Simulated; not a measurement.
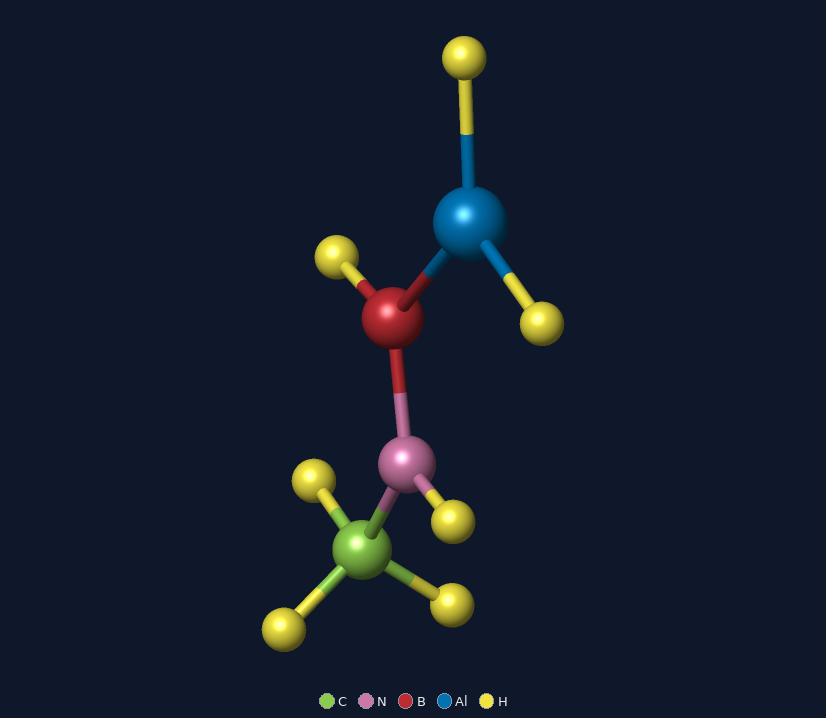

Sticks follow a distance rule. Harmonic vibrations computed with RKS PBE0-D4/def2-TZVP at a stationary point of the same level.

Question: Is this a minimum or a saddle point?

Answer: A minimum: no imaginary frequency, and the lowest mode lies at 103 cm⁻¹.

Question: List the wavenumbers.

Answer: 27 modes: 103, 125, 161, 182, 345, 448, 537, 647, 676, 791, 886, 988, 1049, 1140, 1172, 1329, 1444, 1482, 1484, 1546, 1853, 1890, 2550, 3036, 3092, 3152, 3590 cm⁻¹.

Cost: the PBE0-D4/def2-TZVP vibrational analysis behind this (11 atoms in its input) took 3.1 min of wall time on 2 threads of Arm Neoverse V1. The host was shared with other jobs. The program was a development build.
